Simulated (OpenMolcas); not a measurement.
**A workflow on BN (boron nitride)**

We compute a series of 8 runs (ROHF/cc-pVTZ, CASSCF(8,8)/cc-pVTZ, CASPT2(8,8)/cc-pVTZ, CASPT2[IPEA 0](8,8)/cc-pVTZ, SC-NEVPT2(8,8)/cc-pVTZ, PC-NEVPT2(8,8)/cc-pVTZ, MC-PDFT[tPBE](8,8)/cc-pVTZ, MC-PDFT[ftPBE](8,8)/cc-pVTZ) of BN (boron nitride). 

The results are computed with OpenMolcas 26.06.

### Step 1. Starting point

BN has 2 atoms, charge 0, and is taken as a triplet. SMILES: `B#N`. Geometry: relaxed at PBE0-D4/def2-TZVP.

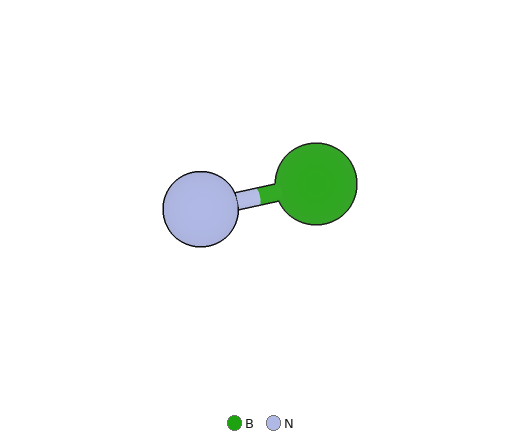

Viewed from a chosen angle; boron green, nitrogen light blue.

### Step 2. A single-point energy at ROHF/cc-pVTZ (run 1)

The input, step1.input:

```
* BN Hartree-Fock
&GATEWAY
BasLib = $CurrDir
Coord
2
angstrom
B        0.000000       0.000000      -0.023520
N        0.000000       0.000000       1.291950
Basis = cc-pVTZ
Group = NoSym
&SEWARD
&SCF
UHF
Spin = 3
PrOrbitals = 1 2
&RASSCF
FileOrb = $Project.UnaOrb
Spin = 3
Nactel = 2 0 0
Inactive = 5
Ras2 = 2
OutOrbitals = Canonical
OrbListing = Few
```

The basis set cc-pVTZ is read from a file made from the Basis Set Exchange's data (not shown).

Run with:

```console
$ export MOLCAS_MEM=1860
$ pymolcas step1.input > step1.log
```

Log (excerpt; [...] marks lines left out):

```text
--- Start Module: gateway ---
[...]
--- Stop Module: gateway /rc=_RC_ALL_IS_WELL_ ---
[...]
      Basis functions           60
[...]
--- Start Module: scf ---
[...]
       Convergence after  27 Iterations
[...]
::    Total SCF energy                                -79.0152660606
[...]
      Total spin, S                                     1.0153326251
[...]
--- Stop Module: scf /rc=_RC_ALL_IS_WELL_ ---
[...]
--- Start Module: rasscf ---
[...]
      Number of active orbitals                  2
[...]
      Spin quantum number                      1.0
[...]
      Active orbitals                            2
[...]
      Number of CSFs                             1
[...]
      Number of root(s) required                 1
[...]
      Convergence after 13 iterations
[...]
      printout of CI-coefficients larger than  0.05 for root  1
      energy=     -79.010737
      conf/sym  11     Coeff  Weight
             1  uu   1.00000 1.00000
      Natural orbitals and occupation numbers for root  1
      sym 1:   1.000000   1.000000
      ************************************************************************************************************************
      *                                                    Final results                                                     *
[...]
::    RASSCF root number  1 Total energy:    -79.01073670
[...]
      Total electronic charge=   12.000000
      Total            charge=   -0.000000
[...]
      Dipole Moment (debye):
      Origin of the operator (angstrom)=    0.0000    0.0000    0.7129
                   X=  7.8958E-09               Y= -4.1584E-12               Z= -2.7813E+00           Total=  2.7813E+00
      Quadrupole Moment (debye*angstrom):
[...]
--- Stop Module: rasscf /rc=_RC_ALL_IS_WELL_ ---
[...]
```

It took 2.8 s on 1 thread of Intel Xeon 6975P-C (Granite Rapids), shared host; peak memory 0.39 GiB.

### Step 3. A single-point energy at CASSCF(8,8)/cc-pVTZ (run 2)

The input, step2.inp:

```
&GATEWAY
 BASLIB=$CurrDir
 COORD
 2
 angstrom
 B        0.000000       0.000000      -0.023520
 N        0.000000       0.000000       1.291950
 BASIS=cc-pVTZ
 GROUP=NoSym

&SEWARD

&RASSCF
 FILEORB=$CurrDir/step1.RasOrb
 SPIN=3
 NACTEL=8 0 0
 INACTIVE=2
 RAS2=8
 ORBLISTING=Few
 ORBAPPEAR=Compact
```

The basis set cc-pVTZ is read from a file made from the Basis Set Exchange's data (not shown).

Run with:

```console
$ export MOLCAS_MEM=1860
$ pymolcas step2.inp > step2.log
```

Log (excerpt; [...] marks lines left out):

```text
--- Start Module: gateway ---
[...]
--- Stop Module: gateway /rc=_RC_ALL_IS_WELL_ ---
--- Start Module: seward ---
[...]
      Basis functions           60
--- Stop Module: seward /rc=_RC_ALL_IS_WELL_ ---
--- Start Module: rasscf ---
[...]
      Number of active orbitals                  8
[...]
      Spin quantum number                      1.0
[...]
      Active orbitals                            8
[...]
      Number of CSFs                          2352
[...]
      Number of root(s) required                 1
[...]
 ###    WARNING: Large orbital rotation.                                     ###
 ###############################################################################
      Molecular orbital  10 of symmetry 1 MO space 2  weight is    0.297585
[...]
      Convergence after 14 iterations
[...]
      printout of CI-coefficients larger than  0.05 for root  1
      energy=     -79.107026
      conf/sym  11111111     Coeff  Weight
             1  222uu000   0.96401 0.92932
            11  2u2200u0  -0.06320 0.00399
            23  22uduu00  -0.05211 0.00272
            47  2ud2uu00  -0.06367 0.00405
            82  22uu0du0  -0.09432 0.00890
           107  2u2u00ud   0.05022 0.00252
[...]
      Natural orbitals and occupation numbers for root  1
      sym 1:   1.987119   1.964237   1.934660   1.006656   0.984499   0.068409   0.034048   0.020372
      ************************************************************************************************************************
      *                                                    Final results                                                     *
[...]
::    RASSCF root number  1 Total energy:    -79.10702612
[...]
      Total electronic charge=   12.000000
      Total            charge=   -0.000000
[...]
      Dipole Moment (debye):
      Origin of the operator (angstrom)=    0.0000    0.0000    0.7129
                   X= -4.6160E-13               Y=  1.3440E-10               Z= -1.8049E+00           Total=  1.8049E+00
      Quadrupole Moment (debye*angstrom):
[...]
--- Stop Module: rasscf /rc=_RC_ALL_IS_WELL_ ---
[...]
```

Wall time 2 s (1 thread of Intel Xeon 6975P-C (Granite Rapids), shared host); peak memory 0.39 GiB.

Runs 3 to 7 aren't shown in full; the table further down has their settings and results.

### Step 4. The energy at MC-PDFT[ftPBE](8,8)/cc-pVTZ (run 8)

The input, step8.inp:

```
>>> EXPORT MOLCAS_PRINT=2
&GATEWAY
BasLib = $CurrDir
Coord
2
angstrom
B        0.000000       0.000000      -0.023520
N        0.000000       0.000000       1.291950
Basis = cc-pVTZ
Group = NoSym
&SEWARD
&RASSCF
FileOrb = $CurrDir/step2.RasOrb
Spin = 3
Nactel = 8 0 0
Inactive = 2
Ras2 = 8
OrbListing = Few
OrbAppear = Compact
&MCPDFT
KSDFT = FT:PBE
```

The basis set cc-pVTZ is read from a file made from the Basis Set Exchange's data (not shown).

Run with:

```console
$ export MOLCAS_MEM=1860
$ pymolcas step8.inp > step8.log
```

Log (excerpt; [...] marks lines left out):

```text
--- Start Module: gateway ---
[...]
--- Stop Module: gateway /rc=_RC_ALL_IS_WELL_ ---
[...]
      Basis functions           60
[...]
--- Start Module: rasscf ---
[...]
      Number of active orbitals                  8
[...]
      Spin quantum number                      1.0
[...]
      Active orbitals                            8
[...]
      Number of CSFs                          2352
[...]
      Number of root(s) required                 1
[...]
      Convergence after  7 iterations
[...]
      printout of CI-coefficients larger than  0.05 for root  1
      energy=     -79.107026
      conf/sym  11111111     Coeff  Weight
             1  222uu000   0.96401 0.92931
            11  2u2200u0  -0.06319 0.00399
            23  22uduu00  -0.05213 0.00272
            47  2ud2uu00  -0.06368 0.00405
            82  22uu0du0  -0.09432 0.00890
           107  2u2u00ud   0.05022 0.00252
[...]
      Natural orbitals and occupation numbers for root  1
      sym 1:   1.987119   1.964237   1.934650   1.006656   0.984498   0.068419   0.034047   0.020372
      ************************************************************************************************************************
      *                                                    Final results                                                     *
[...]
::    RASSCF root number  1 Total energy:    -79.10702612
[...]
      Total electronic charge=   12.000000
      Total            charge=   -0.000000
[...]
      Dipole Moment (debye):
      Origin of the operator (angstrom)=    0.0000    0.0000    0.7129
                   X=  3.0363E-13               Y=  1.2207E-11               Z= -1.8049E+00           Total=  1.8049E+00
      Quadrupole Moment (debye*angstrom):
[...]
--- Stop Module: rasscf /rc=_RC_ALL_IS_WELL_ ---
--- Start Module: mcpdft ---
[...]
 ###    WARNING: Deprecation warning: KSDF should be replaced                ###
 ###    with FUNC keyword                                                    ###
 ###############################################################################
[...]
::    MCPDFT root number  1 Total energy:    -79.33019584
--- Stop Module: mcpdft /rc=_RC_ALL_IS_WELL_ ---
[...]
```

Wall time 2 s (1 thread of Intel Xeon 6975P-C (Granite Rapids), shared host); peak memory 0.39 GiB.

### Step 5. All runs side by side

```tsv
run	level	active rule	inactive	energy (Eh)	dipole moment (D) of the reference	wall time
1	ROHF/cc-pVTZ	–	–	-79.010737	2.78	2.8 s
2	CASSCF(8,8)/cc-pVTZ	full valence	2	-79.107026	1.80	2 s
3	CASPT2(8,8)/cc-pVTZ	full valence	2	-79.249180	1.80	2.2 s
4	CASPT2[IPEA 0](8,8)/cc-pVTZ	full valence	2	-79.253395	1.80	2.2 s
5	SC-NEVPT2(8,8)/cc-pVTZ	full valence	2	-79.239153	1.80	2.5 s
6	PC-NEVPT2(8,8)/cc-pVTZ	full valence	2	-79.242488	1.80	2.5 s
7	MC-PDFT[tPBE](8,8)/cc-pVTZ	full valence	2	-79.303026	1.80	1.9 s
8	MC-PDFT[ftPBE](8,8)/cc-pVTZ	full valence	2	-79.330196	1.80	2 s
```

### Step 6. What came out

| quantity | value |
| --- | --- |
| run 8, MC-PDFT[ftPBE](8,8)/cc-pVTZ: total energy | -79.33020 Eh |
| run 8, MC-PDFT[ftPBE](8,8)/cc-pVTZ: dipole moment (CASSCF density) | 1.80 D |

What this shows: Below the ROHF energy at the same shape and in the same basis (cc-pVTZ): CASSCF(8,8) -96.3 mEh; CASPT2(8,8) -238.4 mEh; CASPT2[IPEA 0](8,8) -242.7 mEh; SC-NEVPT2(8,8) -228.4 mEh; PC-NEVPT2(8,8) -231.8 mEh. Active-space methods hold only the correlation inside their space unless a perturbation or CI step follows. All runs together took 18 s, the longest 2.8 s.
